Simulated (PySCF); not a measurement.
## Electronic structure of C4H13BO3Si2 in real space

```yaml
atoms:
  - { symbol: O, position_ang: [-2.0135, -1.8630, 0.2120] }
  - { symbol: B, position_ang: [-0.7278, -1.5527, -0.0955] }
  - { symbol: O, position_ang: [0.2163, -2.4896, -0.3342] }
  - { symbol: C, position_ang: [-0.4297, 0.0170, -0.2293] }
  - { symbol: O, position_ang: [0.9285, 0.3977, -0.4002] }
  - { symbol: C, position_ang: [1.8042, 0.0182, 0.6414] }
  - { symbol: Si, position_ang: [3.4550, 0.8334, 0.1778] }
  - { symbol: C, position_ang: [-1.2485, 0.5487, -1.4364] }
  - { symbol: Si, position_ang: [-2.6161, 1.1457, -0.2554] }
  - { symbol: C, position_ang: [-1.1484, 0.8114, 0.9029] }
  - { symbol: H, position_ang: [-2.2524, -2.7911, 0.2476] }
  - { symbol: H, position_ang: [-0.0566, -3.4091, -0.3020] }
  - { symbol: H, position_ang: [1.8743, -1.0741, 0.7051] }
  - { symbol: H, position_ang: [1.4267, 0.3711, 1.6108] }
  - { symbol: H, position_ang: [3.2680, 2.2832, 0.1085] }
  - { symbol: H, position_ang: [3.9082, 0.3222, -1.1136] }
  - { symbol: H, position_ang: [4.4445, 0.5212, 1.2180] }
  - { symbol: H, position_ang: [-0.6888, 1.3563, -1.9045] }
  - { symbol: H, position_ang: [-1.4615, -0.1973, -2.1974] }
  - { symbol: H, position_ang: [-3.0309, 2.5444, -0.4032] }
  - { symbol: H, position_ang: [-3.7775, 0.2738, -0.1015] }
  - { symbol: H, position_ang: [-1.3007, 0.2502, 1.8209] }
  - { symbol: H, position_ang: [-0.5781, 1.7095, 1.1385] }
```

Geometry: GFN2-xTB.

Method: PySCF 2.14.0, PBE0/pcSseg-1, SCF density, gas phase, non-relativistic.

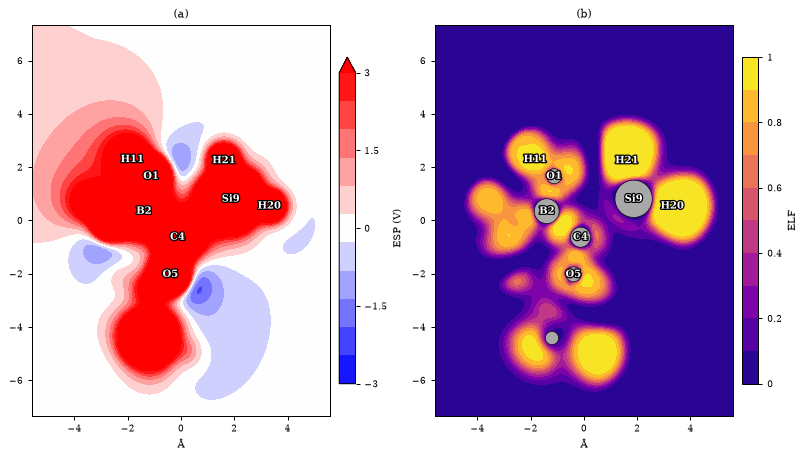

Figure 1. (a) electrostatic potential; (b) ELF on the plane of atoms H20, Si9 and H21. Grey discs cover the atomic cores in the ELF map.

**What does the map show?**

Atoms in the plane: O, B, C, Si and H.
B–O (1.36 Å): the ELF peaks at about 0.90 between the atoms (a short, strongly polar bond).
C–O (1.42 Å): the ELF peaks at about 0.90 between the atoms: a polar covalent bond.
C–B (1.60 Å): the ELF peaks at about 1 between the atoms; a shared electron pair.
O–H (0.96 Å): the ELF climbs to about 1 towards the hydrogen, as it does in any bond to H (an ordinary covalent bond to hydrogen).
The ELF also peaks beside O5, O3 and O1, away from the bonds: lone-pair regions.
In this plane, outside the dense part of the molecule, the potential is most negative (−2.0 V) near O5.

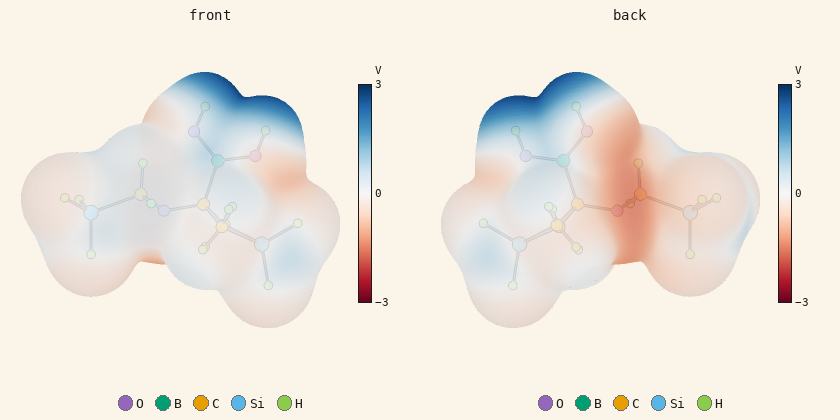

Figure 2. The molecular electrostatic potential painted on the density surface at 0.001 e/bohr³, seen from the front and from behind; red is negative and blue positive.

**Which sites attract a positive test charge, and which a negative one?**

A positive charge is drawn to the negative regions and a negative charge to the positive ones. The most negative region (about −1.5 V) lies over O5, the most positive (about +2.7 V) over H11 and H12. O5 is a likely acceptor of a hydrogen bond.

The PBE0/pcSseg-1 NMR shielding run behind this (23 atoms in its input) took 2.4 min of wall time on one thread of Arm Neoverse N1, with a peak memory of 1.2 GiB. The host was shared, so the time is rough.
